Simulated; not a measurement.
**CH5OPSeSi: vertical energies of changing the electron count, by script**

What does it cost to change the electron count of CH5OPSeSi? Wanted for CH5OPSeSi: vertical energies of changing the electron count.

Program: the Python package of the program. Level of theory: Hartree-Fock/def2-SVPD. These are calculated values, not measurements.

## (1) The structure

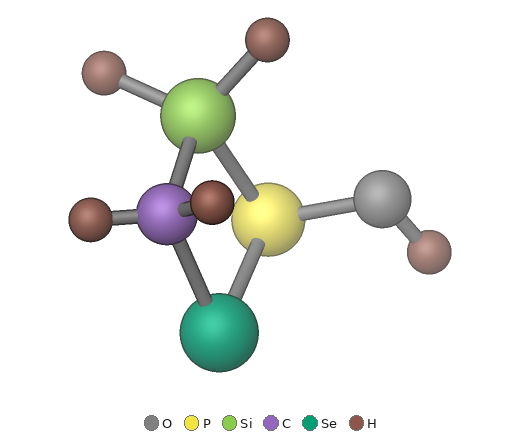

The structure that the script starts from, seen from a chosen angle (oxygen grey, phosphorus yellow, silicon green, carbon purple, selenium teal, hydrogen brown).

The script holds or builds the structure itself.

## (2) The code

ip.py

```python
"""Vertical ionisation energy and electron affinity of CH5OPSeSi."""

import dft


def single_point(molecule, charge=0, unpaired=0):
    calc = (
        molecule.calculation()
        .basis(gaussian="def2-SVPD")
        .functional("hf")
        .scf(lower_state_search="light")
    )
    if charge:
        calc = calc.charge(charge)
    if unpaired:
        calc = calc.spin("collinear", total=unpaired)
    return calc.run(threads=1).report["free_energy_ev"]

GEOMETRY = """
O    -1.81890    0.70970    0.94090
P    -1.58260   -0.51710   -0.22010
Si    0.41850   -0.89140    0.48310
C     1.22360    0.33190   -0.72430
Se   -0.46460    0.86160   -1.70110
H    -2.75810    1.12830    0.68430
H     0.66250   -0.45990    1.89460
H     0.91890   -2.24820    0.18310
H     1.87480   -0.15370   -1.36280
H     1.60900    1.18760   -0.17470
"""

geometry = dft.Crystal.molecule()
for line in GEOMETRY.strip().splitlines():
    symbol, *xyz = line.split()
    geometry = geometry.atom(symbol, [float(v) for v in xyz])

# delta-SCF style differences, no relaxation
parent = single_point(geometry, 0, 0)
cation = single_point(geometry, 1, 1)
print(f"E(N)   = {parent:.5f} eV")
print(f"E(N-1) = {cation:.5f} eV  (1 unpaired)")
print(f"vertical ionisation energy {cation - parent:.3f} eV")
anion = single_point(geometry, -1, 1)
print(f"E(N+1) = {anion:.5f} eV  (1 unpaired)")
print(f"vertical electron affinity {parent - anion:.3f} eV" + ("" if anion < parent else " (unbound in this basis)"))
print(f"fundamental gap IP - EA = {cation + anion - 2 * parent:.3f} eV")
```

## (3) The input behind the calls

The engine receives this input (first run):

```yaml
crystal:
  periodic: [false, false, false]
  atoms:
    - { symbol: O, position_ang: [-1.8189, 0.7097, 0.9409] }
    - { symbol: P, position_ang: [-1.5826, -0.5171, -0.2201] }
    - { symbol: Si, position_ang: [0.4185, -0.8914, 0.4831] }
    - { symbol: C, position_ang: [1.2236, 0.3319, -0.7243] }
    - { symbol: Se, position_ang: [-0.4646, 0.8616, -1.7011] }
    - { symbol: H, position_ang: [-2.7581, 1.1283, 0.6843] }
    - { symbol: H, position_ang: [0.6625, -0.4599, 1.8946] }
    - { symbol: H, position_ang: [0.9189, -2.2482, 0.1831] }
    - { symbol: H, position_ang: [1.8748, -0.1537, -1.3628] }
    - { symbol: H, position_ang: [1.609, 1.1876, -0.1747] }
basis:
  gaussian:
    orbitals: def2-SVPD
hamiltonian:
  xc: hf
scf:
  lower_state_search: light
```

## (4) Running it

On the command line:

```sh
$ python ip.py
```

Log:

```text
E(N)   = -85568.14770 eV
E(N-1) = -85560.55432 eV  (1 unpaired)
vertical ionisation energy 7.593 eV
E(N+1) = -85567.05332 eV  (1 unpaired)
vertical electron affinity -1.094 eV (unbound in this basis)
fundamental gap IP - EA = 8.688 eV
```

Wall time 2.5 min (1 thread of Intel Xeon 6975P-C (Granite Rapids), shared host); peak memory 0.77 GiB.

## (5) Inputs of later runs

The engine's inputs for the other runs:

Run 2, against run 1:

```diff
@@ -18,0 +19,4 @@
+magnetization:
+  spin_polarized: true
+  initial_magnetization: 1.0
+total_charge: 1.0
```

Run 3, against run 1:

```diff
@@ -18,0 +19,4 @@
+magnetization:
+  spin_polarized: true
+  initial_magnetization: 1.0
+total_charge: -1.0
```

Lines on the test bed's own set-up are left out of the output.

## (6) The engine's runs

The 3 runs, in the order started:

```tsv
run	system	unpaired or total moment	energy (eV)	<S²>	SCF cycles	CPU time (s)
1	CH5OPSeSi	not set	-85568.1477	0.00	14	5.1
2	CH5OPSeSi, charge +1	1	-85560.5543	0.77	121	57
3	CH5OPSeSi, charge -1	1	-85567.0533	0.77	221	84
```

Totals carry meaning only in balanced differences at one level of theory.

## (7) Outcome

| quantity | value |
| --- | --- |
| vertical ionisation energy | 7.593 eV |
| vertical electron affinity | -1.094 eV |
| runs compared | 3 |

What this shows: The ionisation energy is a difference of two total energies at the neutral geometry. The added electron isn't bound in this basis, so the negative affinity reflects the basis as much as the molecule. At this unrelaxed geometry removing an electron costs 7.59 eV and an added one is unbound in this basis (by 1.09 eV). The geometry is a force-field or estimated start, not a minimum of this method, and the basis set is short of its limit. All parts are taken at fixed geometry, without zero-point energy. At an unrelaxed start these energies can be a whole eV from those at the minimum, and a small affinity can change sign. A negative electron affinity means that the anion is unbound here; its size hangs on the basis and tends to about zero as the basis grows, and so does its part in any gap built on it.
